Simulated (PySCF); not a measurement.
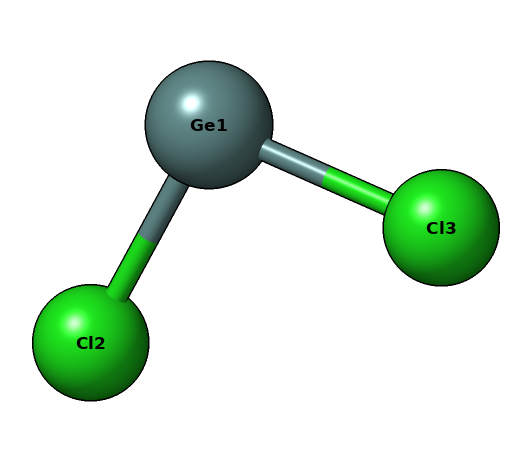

Every bond is drawn as one stick. The geometry was computed by an optimisation with PBE0/def2-SVP. Level of theory: PBE0/def2-SVP (PySCF 2.14.0).

List the Mayer bond orders of Ge1–Cl2 (one bond of each equivalent set).

```json
{"bond": "Ge1–Cl2", "Mayer order": "1.13", "length (Å)": "2.191"}
```

Cost: the PySCF run behind this (3 atoms in its input) took 16 s on 2 threads of Arm Neoverse N1. The host was shared, so the time is rough.
